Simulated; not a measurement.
**Dielectric response of LiBr (001) films**

How well do thin rocksalt LiBr (001) films screen a perpendicular field?

Method: plane-wave DFT, r2SCAN, built-in PAW.

## (1) Starting point

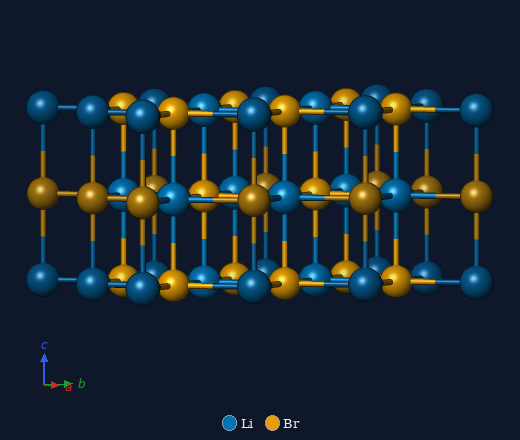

The starting structure, seen from the side, with the c axis up (lithium blue, bromine orange). 1×2×1 cells are drawn. Some periodic images of atoms are drawn too.

The cell holds 6 atoms: 3 Li and 3 Br. Its edges and angles: a = 3.889 Å, b = 3.889 Å, c = 23.500 Å, α = 90.0°, β = 90.0°, γ = 90.0°. It derives from LiBr (rocksalt LiBr). Vacuum lies along c.

## (2) Relaxing the film, 6 atoms, units 3

The structure is relaxed first, because levels and dipoles at a surface follow the positions of the outer atoms.

File input.yaml:

```yaml
crystal:
  lattice:
    - [3.8890873, 0.0, 0.0]
    - [0.0, 3.8890873, 0.0]
    - [0.0, 0.0, 23.5]
  atoms:
    - { symbol: Li, position: [0.5, 0.5, 0.3829787234] }
    - { symbol: Br, position: [0.0, 0.0, 0.3829787234] }
    - { symbol: Li, position: [0.0, 0.0, 0.5] }
    - { symbol: Br, position: [0.5, 0.5, 0.5] }
    - { symbol: Li, position: [0.5, 0.5, 0.6170212766] }
    - { symbol: Br, position: [0.0, 0.0, 0.6170212766] }
kpoints:
  mp_grid: { grid: [8, 8, 1] }
hamiltonian:
  xc: r2scan
scf:
  occupations: { method: fixed }
  convergence: { dr2_threshold: 1.0e-09 }
efield:
  axis: 3
  dipole_correction: true
  ramp_position: 0.97
  ramp_width: 0.06
relax:
  f_tol: 0.003
  max_steps: 100
output:
  write_potential: true
  write_density: true
  volumetric_format: npy
```

The run is started by

```console
> dft run input.yaml --threads 4 --pin off --max-ram 8192MiB --backend cpu --events-out ev --progress --plain --runs-dir out
```

Numbers of over 12 decimals in the logs are rounded to 6 here.

Log:

```text
Engine: dft, aarch64-unknown-linux-gnu
Pseudopotentials: kind: paw
Pseudopotential: Li, paw, valence charge 3, recommended cutoff 500 eV (meta_gga), Li.paw
Pseudopotential: Br, paw, valence charge 7, recommended cutoff 500 eV (meta_gga), Br.paw
Functional definition: r2SCAN
  parameter k0 = 0.174
  parameter k1 = 0.065
  parameter a1 = 4.9479
  exchange = r2scan_x(k0 = k0, k1 = k1, a1 = a1)
  correlation = r2scan_c
Crystal: 6 atoms, lattice volume = 355.438 Å³
Basis set: ecut = 500 eV, 8949 PW (Γ), exchange–correlation on 120×120×720 points (64 copies of the dense FFT grid, shifted against one another)
Bands: 21, of which v1, the nominal top of the filled ones, is band 15 counted from 1 (14 counted from 0)
Symmetry: 8 space group operations
k-points: 15 of 64
Non-local potential: Li, projectors of the file, l = 0: 3, l = 1: 2, l = 2: 1
Non-local potential: Br, projectors of the file, l = 0: 2, l = 1: 2, l = 2: 2
PAW form: soft (Blöchl's): semilocal exchange-correlation on the pseudo side does not see the compensation charge
PAW frozen core: Br, regenerated for the run's functional (the file was generated under x = pbe(κ = 0.804, μ = 0.219515), c = pbe(β = 0.066725))
PAW one-centre angular grid: Li, 302 points (default); XC on 327 of its mesh's 2665 points in the sphere
PAW one-centre angular grid: Br, 302 points (default); XC on 160 Gauss nodes
Initial density: superposition of atomic densities (neutral atoms: chi_scale 0, normalization atom), corrected by the library's trained network
Initial wavefunctions: pseudopotential atomic-orbital guess
Functional: x = r2scan, c = r2scan; τ floored in thin density (d = 2e-4 eV/Å³)
SCF iter   1: F=—  HF=-9003.966658 eV  |F-HF|=—  |Δ(HF+E_count)|=         —  Δρ=1.53e-3  dr2=1.46e-2  dr2_τ=7.94e-3  ethr=1.77e-3  p=0.000 e·Å  D=6.47e-15 V/Å  ΔV_dip=-0.00 eV  dr2_dipole=1.10e-9  V_vac-E_F(+/−)=6.72/6.72 eV  ⟨swp⟩=6.0  Hψ=1702  notcnv=0  defer=53
efield: sawtooth ramp at fractional position 0.9700 (set: `efield.ramp_position`, or a place that a band, a saddle search or an elastic batch's reference lends), width 0.0600; the density the first Hamiltonian is built on has a dipole p = 0.000 e·Å; the dipole correction subtracts the counter field D = 6.47e-15 V/Å, which shifts the + side's vacuum level by -0.00 eV against the − side's; the planar-averaged density in the ramp window peaks in size at 2.8e-6 e/Å³
preconditioner: auto → Resta (q_TF=auto, 1.807 Å⁻¹)  ε∞=1.7  [insulator: Δε(μ)=5.524 eV  Ē_g=11.922 eV  n_scr=40 (ndim 8)  ℏωp=9.6 eV  f_vac=0.599  ε∞_Penn≈1.7  vacuum switching on, ρ_ref=1.0e-2 e/Å³]
SCF iter   2: F=—  HF=-9004.022941 eV  |F-HF|=—  |Δ(HF+E_count)|=   5.63e-2  Δρ=7.57e-4  dr2=2.54e-3  dr2_τ=9.95e-5  ethr=4.88e-5  p=-0.000 e·Å  D=-1.04e-5 V/Å  ΔV_dip=0.00 eV  dr2_dipole=9.85e-10  V_vac-E_F(+/−)=6.55/6.55 eV  ⟨swp⟩=4.4  Hψ=728  notcnv=0  defer=59  κ⁻¹=1.0e0(r=1)
SCF iter   3: F=—  HF=-9004.023821 eV  |F-HF|=—  |Δ(HF+E_count)|=   8.80e-4  Δρ=3.71e-4  dr2=5.04e-4  dr2_τ=1.90e-5  ethr=8.47e-6  p=0.000 e·Å  D=6.80e-7 V/Å  ΔV_dip=-0.00 eV  dr2_dipole=1.50e-11  V_vac-E_F(+/−)=6.50/6.50 eV  ⟨swp⟩=4.1  Hψ=513  notcnv=0  defer=60  κ⁻¹=5.2e-2(r=2)
SCF iter   4: F=—  HF=-9004.024146 eV  |F-HF|=—  |Δ(HF+E_count)|=   3.25e-4  Δρ=8.53e-5  dr2=2.24e-5  dr2_τ=8.70e-7  ethr=1.68e-6  p=-0.000 e·Å  D=-4.75e-7 V/Å  ΔV_dip=0.00 eV  dr2_dipole=1.86e-12  V_vac-E_F(+/−)=6.46/6.46 eV  ⟨swp⟩=3.7  Hψ=562  notcnv=0  defer=60  κ⁻¹=2.3e-3(r=3)
SCF iter   5: F=—  HF=-9004.024165 eV  |F-HF|=—  |Δ(HF+E_count)|=   1.90e-5  Δρ=1.45e-5  dr2=5.65e-7  dr2_τ=3.69e-8  ethr=7.47e-8  p=0.000 e·Å  D=2.15e-7 V/Å  ΔV_dip=-0.00 eV  dr2_dipole=5.27e-13  V_vac-E_F(+/−)=6.46/6.46 eV  ⟨swp⟩=2.2  Hψ=471  notcnv=0  defer=59  κ⁻¹=1.0e-4(r=4)
SCF iter   6: F=—  HF=-9004.024142 eV  |F-HF|=—  |Δ(HF+E_count)|=   2.24e-5  Δρ=6.26e-6  dr2=8.35e-8  dr2_τ=8.43e-9  ethr=1.88e-9  p=-0.000 e·Å  D=-4.91e-8 V/Å  ΔV_dip=0.00 eV  dr2_dipole=5.81e-15  V_vac-E_F(+/−)=6.46/6.46 eV  ⟨swp⟩=2.1  Hψ=532  notcnv=0  defer=56  κ⁻¹=6.7e-6(r=5)
SCF iter   7: F=—  HF=-9004.024143 eV  |F-HF|=—  |Δ(HF+E_count)|=   5.03e-7  Δρ=1.16e-6  dr2=5.07e-9  dr2_τ=1.78e-10  ethr=2.78e-10  p=-0.000 e·Å  D=-2.58e-8 V/Å  ΔV_dip=0.00 eV  dr2_dipole=3.87e-15  V_vac-E_F(+/−)=6.46/6.46 eV  ⟨swp⟩=2.0  Hψ=517  notcnv=0  defer=57  κ⁻¹=8.1e-7(r=6)
SCF iter   8: F=-9004.024143 eV  HF=-9004.024143 eV  |F-HF|=1.98e-9  |Δ(HF+E_count)|=   2.05e-8  Δρ=4.26e-7  dr2=8.04e-10  dr2_τ=2.60e-11  ethr=3.33e-12  p=-0.000 e·Å  D=-1.20e-9 V/Å  ΔV_dip=0.00 eV  dr2_dipole=5.52e-17  V_vac-E_F(+/−)=6.46/6.46 eV  ⟨swp⟩=8.2  Hψ=1766  notcnv=0
SCF 1 converged in 8 iterations: F = -9004.024143 eV  dr2 = 8.04e-10
  greatest PAW one-centre occupation: 0.999 electrons in one spin orbital (limit 2), on the Li atom at site 2 (counted from 0), in its partial waves of l = 0
relax step   1: F+E_penalty+E_count = -9004.02414281 eV  Δ(F+E_penalty+E_count) = +0.000e0 eV  max|allowed force component| = 2.941e-1 eV/Å  Δτ_max = 0.0000 Å  (8 SCF iters, accepted)
Initial density: handed on by an earlier stage of this run
Initial wavefunctions: those handed on with the density
iter 1 solved again at ethr=6.49e-4 eV; its pass at ethr=3.10e-3 eV (dr2=1.95e-1 eV) is discarded
SCF iter   1: F=—  HF=-9004.218221 eV  |F-HF|=—  |Δ(HF+E_count)|=         —  Δρ=2.20e-3  dr2=1.96e-1  dr2_τ=3.16e-1  ethr=6.49e-4  p=-0.000 e·Å  D=-1.20e-9 V/Å  ΔV_dip=0.00 eV  dr2_dipole=1.22e-14  V_vac-E_F(+/−)=6.53/6.53 eV  ⟨swp⟩=1.0  Hψ=1570  notcnv=0  defer=40
efield: sawtooth ramp at fractional position 0.9700 (set: `efield.ramp_position`, or a place that a band, a saddle search or an elastic batch's reference lends), width 0.0600; the density the first Hamiltonian is built on has a dipole p = -0.000 e·Å; the dipole correction subtracts the counter field D = -1.20e-9 V/Å, which shifts the + side's vacuum level by +0.00 eV against the − side's; the planar-averaged density in the ramp window peaks in size at 1.9e-7 e/Å³
preconditioner: auto → Resta (q_TF=auto, 1.807 Å⁻¹)  ε∞=1.7  [insulator: Δε(μ)=5.558 eV  Ē_g=11.815 eV  n_scr=40 (ndim 8)  ℏωp=9.6 eV  f_vac=0.604  ε∞_Penn≈1.7  vacuum switching on, ρ_ref=1.0e-2 e/Å³]
SCF iter   2: F=—  HF=-9004.037696 eV  |F-HF|=—  |Δ(HF+E_count)|=   1.81e-1  Δρ=1.41e-3  dr2=1.17e-2  dr2_τ=6.59e-4  ethr=6.49e-4  p=-0.000 e·Å  D=-3.48e-8 V/Å  ΔV_dip=0.00 eV  dr2_dipole=1.28e-13  V_vac-E_F(+/−)=6.97/6.97 eV  ⟨swp⟩=4.0  Hψ=617  notcnv=0  defer=58  κ⁻¹=1.0e0(r=1)
[...]
SCF iter   4: F=—  HF=-9004.079538 eV  |F-HF|=—  |Δ(HF+E_count)|=   2.89e-5  Δρ=9.32e-6  dr2=2.66e-7  dr2_τ=6.97e-9  ethr=4.49e-9  p=0.000 e·Å  D=4.63e-9 V/Å  ΔV_dip=-0.00 eV  dr2_dipole=2.53e-16  V_vac-E_F(+/−)=6.91/6.91 eV  ⟨swp⟩=2.7  Hψ=471  notcnv=0  defer=30  κ⁻¹=4.7e-4(r=3)
SCF iter   5: F=—  HF=-9004.079538 eV  |F-HF|=—  |Δ(HF+E_count)|=   1.88e-7  Δρ=1.84e-6  dr2=1.24e-8  dr2_τ=3.90e-10  ethr=8.87e-10  p=0.000 e·Å  D=4.26e-9 V/Å  ΔV_dip=-0.00 eV  dr2_dipole=1.76e-17  V_vac-E_F(+/−)=6.91/6.91 eV  ⟨swp⟩=2.7  Hψ=454  notcnv=0  defer=31  κ⁻¹=2.0e-5(r=4)
SCF iter   6: F=-9004.079538 eV  HF=-9004.079538 eV  |F-HF|=2.11e-9  |Δ(HF+E_count)|=   1.69e-8  Δρ=5.20e-7  dr2=8.88e-10  dr2_τ=2.50e-11  ethr=3.33e-12  p=0.000 e·Å  D=2.12e-9 V/Å  ΔV_dip=-0.00 eV  dr2_dipole=7.26e-16  V_vac-E_F(+/−)=6.91/6.91 eV  ⟨swp⟩=6.1  Hψ=1892  notcnv=0
SCF 4 converged in 6 iterations: F = -9004.079538 eV  dr2 = 8.88e-10
relax step   4: F+E_penalty+E_count = -9004.07953819 eV  Δ(F+E_penalty+E_count) = -1.281e-4 eV  max|allowed force component| = 1.976e-3 eV/Å  Δτ_max = 0.0081 Å  (6 SCF iters, accepted)
NSCF: frozen V_eff on 15 k-points
the band table was solved once a step of the walk had ended and its energy, with any forces and stress, was formed, with the checks that follow a solve (2873 applications of the Hamiltonian). They found nothing against the state; the energy, forces and stress were not computed again (output.eigenvalues in the input reference)
iter 1 solved again at ethr=2.94e-12 eV; its pass at ethr=3.10e-3 eV (dr2=8.83e-10 eV) is discarded
SCF iter   1: F=—  HF=-9004.079538 eV  |F-HF|=—  |Δ(HF+E_count)|=         —  Δρ=5.20e-7  dr2=8.88e-10  dr2_τ=2.50e-11  ethr=2.94e-12  p=0.000 e·Å  D=2.12e-9 V/Å  ΔV_dip=-0.00 eV  dr2_dipole=9.01e-16  V_vac-E_F(+/−)=6.91/6.91 eV  ⟨swp⟩=2.5  Hψ=1333  notcnv=0
efield: sawtooth ramp at fractional position 0.9700 (kept from the solve that this one continues, or follows in the run), width 0.0600; the density the first Hamiltonian is built on has a dipole p = 0.000 e·Å; the dipole correction subtracts the counter field D = 2.12e-9 V/Å, which shifts the + side's vacuum level by -0.00 eV against the − side's; the planar-averaged density in the ramp window peaks in size at 7.7e-7 e/Å³
preconditioner: auto → Resta (q_TF=auto, 1.807 Å⁻¹)  ε∞=1.6  [insulator: Δε(μ)=5.681 eV  Ē_g=11.973 eV  n_scr=40 (ndim 8)  ℏωp=9.6 eV  f_vac=0.602  ε∞_Penn≈1.6  vacuum switching on, ρ_ref=1.0e-2 e/Å³]
iter 2 met the thresholds in force, and the SCF goes on: an eigenvalue changes by 3.00 meV, over its tolerance of 1.03 meV (output.eigenvalues, Limitations)
SCF iter   2: F=-9004.079538 eV  HF=-9004.079538 eV  |F-HF|=9.00e-10  |Δ(HF+E_count)|=   1.40e-9  Δρ=2.82e-7  dr2=2.75e-10  dr2_τ=6.72e-12  ethr=2.94e-12  p=-0.000 e·Å  D=-7.13e-9 V/Å  ΔV_dip=0.00 eV  dr2_dipole=7.01e-17  V_vac-E_F(+/−)=6.91/6.91 eV  ⟨swp⟩=7.0  Hψ=1546  notcnv=0  κ⁻¹=1.0e0(r=1)
iter 3 met the thresholds in force, and the SCF goes on: an eigenvalue changes by 1.62 meV, over its tolerance of 1.01 meV (output.eigenvalues, Limitations)
SCF iter   3: F=-9004.079538 eV  HF=-9004.079538 eV  |F-HF|=9.09e-11  |Δ(HF+E_count)|=  9.19e-10  Δρ=5.33e-8  dr2=1.32e-11  dr2_τ=3.89e-13  ethr=1.00e-12  p=-0.000 e·Å  D=-1.66e-9 V/Å  ΔV_dip=0.00 eV  dr2_dipole=6.67e-17  V_vac-E_F(+/−)=6.91/6.91 eV  ⟨swp⟩=5.0  Hψ=1606  notcnv=0
Mixer restart at iter 3: flushing history
SCF iter   4: F=-9004.079538 eV  HF=-9004.079538 eV  |F-HF|=9.09e-12  |Δ(HF+E_count)|=  1.00e-10  Δρ=1.58e-8  dr2=1.72e-12  dr2_τ=8.85e-14  ethr=1.00e-12  p=-0.000 e·Å  D=-9.90e-9 V/Å  ΔV_dip=0.00 eV  dr2_dipole=4.14e-16  V_vac-E_F(+/−)=6.91/6.91 eV  ⟨swp⟩=5.0  Hψ=1429  notcnv=0
SCF 5 converged in 4 iterations: F = -9004.079538 eV  dr2 = 1.72e-12
NSCF: frozen V_eff on 15 k-points
the band table was solved once a step of the walk had ended and its energy, with any forces and stress, was formed, with the checks that follow a solve (2123 applications of the Hamiltonian). They found nothing against the state; the energy, forces and stress were not computed again (output.eigenvalues in the input reference)
WARN: The output density's exchange-correlation potential varies sharply where the density is thin. Do not read a vacuum level from v_tot or v_xc, or from such a field of the output density. On a cell that repeats whose density bears no net charge and no dipole along the vacuum's axis use v_es (v_loc + v_h of the components); under efield.dipole_correction with no amplitude use v_es + v_field, which holds any externa [...]
SCF converged after 4 iterations
Stability not checked: this state was not tested for a lower state beside it, because the mixer in use, unlike msr1, does not test its closes by its own steps (another_mixer; see scf.mixing.algorithm and scf.lower_state_search)
an eigenvalue changed by more than its tolerance at an iteration that met the thresholds in force, so the SCF went on 2 times, its first undamped step at iteration 3: the last check found none over its tolerance
Free energy (F): -9004.079538 eV
Harris-Foulkes:  -9004.079538 eV  (|F-HF|=9.09e-12)
Internal energy: -9004.079538 eV  (E = F + TS)
E sigma→0 (E₀):  -9004.079538 eV
Fermi energy:    -3.902052 eV
Dipole field:    D = 0.000000 V/Å  (p = 0.000000 e·Å, saw-weighted, corrected)
Work function:   Φ+ = 6.9119 eV   Φ− = 6.9119 eV
Levels:          The Fermi level and band energies are counted from a zero that moves with the ramp; work functions are not
--- Per-component energies (eV) ---
  E_band       = -491.841966
  E_kinetic    = 468.313163
  E_local      = -10265.872611  (includes V_loc(G=0)·N_el)
  E_nonlocal   = 109.904612
  E_hartree    = 4823.341481
  E_xc         = -785.898884
  E_vxc        = -391.804296  (∫ρ·V_xc dr)
  E_paw        = -6875.902448  (= ΣΔE_a)
  E_vpaw       = -79.709419  (= ΣTr[D̂ρ^β])
  E_aug_tail   = -0.000295  (compensation charges beyond the density's cutoff)
  E_vtau       = 20.643966  (kinetic-family band-sum trace: ∫τ·v_τ [+ j·A + Jᵃ·Aᵃ] dr)
  E_efield     = 0.000000  (sawtooth field / dipole correction)
  E_vefield    = -0.000000  (∫n·V_field dr)
  E_ewald      = 3522.510024
  E_core_change = -0.474581  (= ΣΔE_core)
  E_smearing   = -0.000000  (= −TS)
  E_closure    = -0.000000  (closes the sum)
  Σ components = -9004.079538   (vs F -9004.079538, Δ=0.00e0)
--- Forces (eV/Å), atoms counted from 1 ---
  atom   1  Li    -0.00000000    -0.00000000    -0.00197167
  atom   2  Br    -0.00000000     0.00000000    -0.00064209
  atom   3  Li     0.00000000    -0.00000000     0.00000004
  atom   4  Br    -0.00000000     0.00000000    -0.00000003
  atom   5  Li     0.00000000    -0.00000000     0.00197173
  atom   6  Br     0.00000000     0.00000000     0.00064204
  max |Σ_I F_I| component: 1.56e-8 eV/Å
--- Band table (eV; the first three rows and the last of 15) ---
  k-point 0: bands = [... 11 lower, -4.2440, -4.2193, -3.9760, -3.9760, 1.7789, 2.2673, 3.0941, 3.5278, ... 2 higher]
  k-point 1: bands = [... 11 lower, -4.2579, -4.1976, -4.0886, -3.9559, 2.0870, 2.3856, 3.2529, 3.6170, ... 2 higher]
  k-point 2: bands = [... 11 lower, -4.4005, -4.1728, -4.0806, -3.9166, 2.5972, 2.7416, 3.3561, 3.7541, ... 2 higher]
  k-point 14: bands = [... 11 lower, -5.2690, -5.2690, -4.4531, -4.4446, 3.1977, 3.5746, 3.8047, 4.3367, ... 2 higher]
--- Relaxed structure (4 steps of the walk, 4 accepted, 0 SCFs on fresh bases) ---
  F+E_penalty+E_count = -9004.07953819 eV   max|allowed force component| = 1.976e-3 eV/Å
  atoms:
    - { symbol: Li, position: [0.5, 0.5, 0.389587] }
    - { symbol: Br, position: [-1.5371645898647885e-18, 0, 0.381669] }
    - { symbol: Li, position: [0, 0, 0.500000] }
    - { symbol: Br, position: [0.5, 0.5, 0.500000] }
    - { symbol: Li, position: [0.5, 0.5, 0.610413] }
    - { symbol: Br, position: [1.5371651215259976e-18, 0, 0.618331] }
```

Run time: 57 s. Hardware: 4 threads of Arm Neoverse N1, shared host; peak memory 1.2 GiB; 3.7 min of CPU time.

Relaxation path:

| step | energy less that of the first step (eV) | largest force component (eV/Å) |
| --- | --- | --- |
| 1 | 0.0000 | 0.2941 |
| 2 | -0.0179 | 0.2616 |
| 3 | -0.0553 | 0.0148 |
| 4 | -0.0554 | 0.0020 |

The run keeps the 8 symmetry operations that it works with, so distortions that break them were not tested.

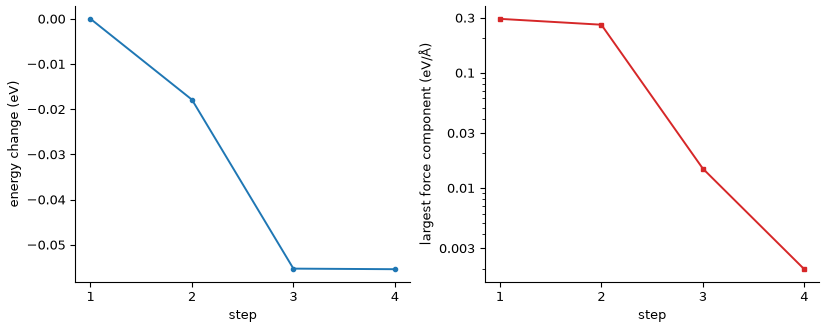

Energy and largest force along the relaxation.

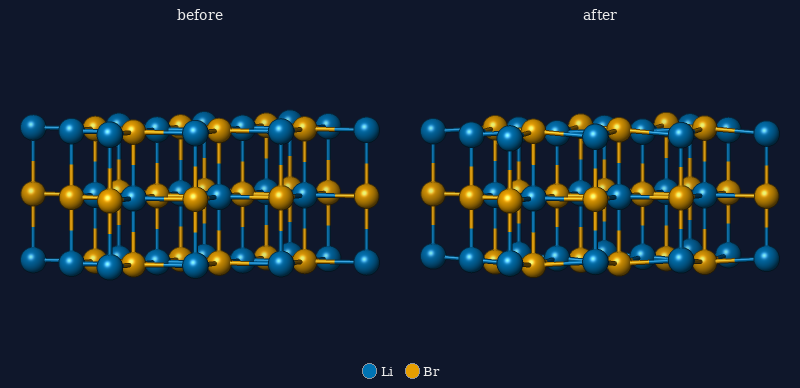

Before and after, at one scale.

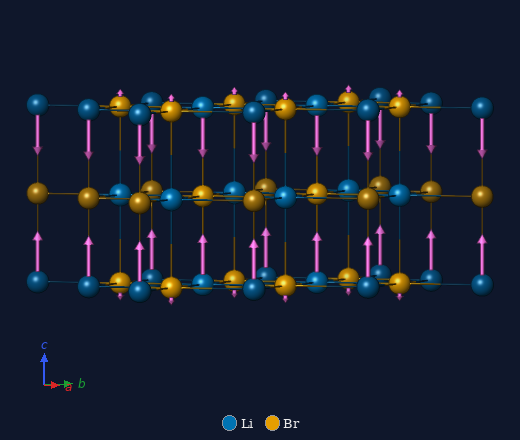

Displacements in the relaxation, exaggerated; the longest in the cell stands for 0.16 Å. 1×2×1 cells are drawn. Some periodic images of atoms are drawn too.

The atoms that moved most (Å):

| atom | dx | dy | dz | length |
| --- | --- | --- | --- | --- |
| Li5 | 0.000 | 0.000 | -0.155 | 0.155 |
| Li1 | 0.000 | 0.000 | 0.155 | 0.155 |
| Br6 | 0.000 | 0.000 | 0.031 | 0.031 |
| Br2 | 0.000 | 0.000 | -0.031 | 0.031 |

Final coordinates:

```xyz
6
Lattice="3.8891 0.0000 0.0000 0.0000 3.8891 0.0000 0.0000 0.0000 23.5000" Properties=species:S:1:pos:R:3
Li    1.9445    1.9445    9.1553
Br    0.0000    0.0000    8.9692
Li    0.0000    0.0000   11.7500
Br    1.9445    1.9445   11.7500
Li    1.9445    1.9445   14.3447
Br    0.0000    0.0000   14.5308
```

Numbers from this step:

| Item | Value |
| --- | --- |
| gap on the k-mesh | 5.681 eV |
| dipole along the normal | 2.09e-8 e·Å |
| ionisation energy, upper face | 6.912 eV |
| electron affinity, upper face | 1.231 eV |

Running mean over 2.75 Å of the planar mean; the ramp of the sawtooth is left out. Electron's electrostatic potential energy less the highest filled level against z:

| z (Å) | electron's electrostatic potential energy less the highest filled level (eV) |
| --- | --- |
| 4 | 6.91 |
| 5 | 6.91 |
| 6 | 6.88 |
| 7 | 6.09 |
| 8 | 1.45 |
| 9 | -0.232 |
| 10 | -0.399 |
| 11 | -0.499 |
| 12 | -0.491 |
| 13 | -0.500 |
| 14 | -0.331 |
| 15 | 0.0984 |
| 16 | 4.06 |
| 17 | 6.74 |
| 18 | 6.90 |
| 19 | 6.91 |
| 20 | 6.91 |

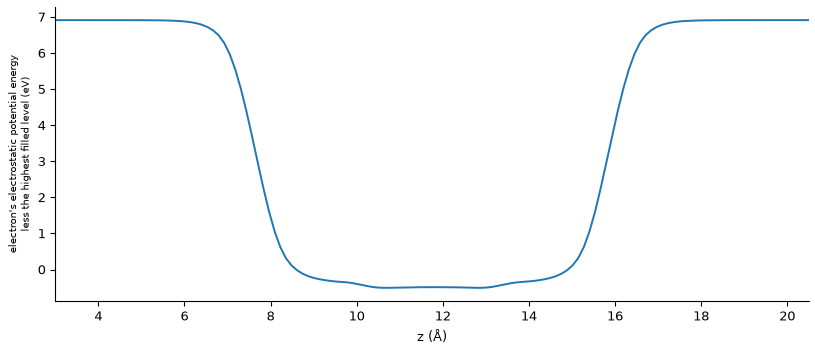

Electron's electrostatic potential energy less the highest filled level against z.

The relaxation took 4 steps and lowered the energy by 0.055 eV; the largest force on the free atoms ends at 0.0020 eV/Å.

The gap is 5.68 eV, with the valence edge 6.91 eV and the conduction edge 1.23 eV under the upper vacuum level.

(Part 1 of 5 ends here.)

[Logs are printed without paths, hosts, clocks, repeated set-up lines and the standing remarks that a program may print on its own settings, such as how far it seeks lower states.]

[Hosts, paths, dates, database ids (printed as entryN), source tags and the programs' standing remarks are cut or masked in the printed files.]

[Maps of the electrostatic potential energy from the program leave out the sawtooth potential of an applied field or a dipole correction, so their vacuum need not be flat; planar profiles and work functions include it.]
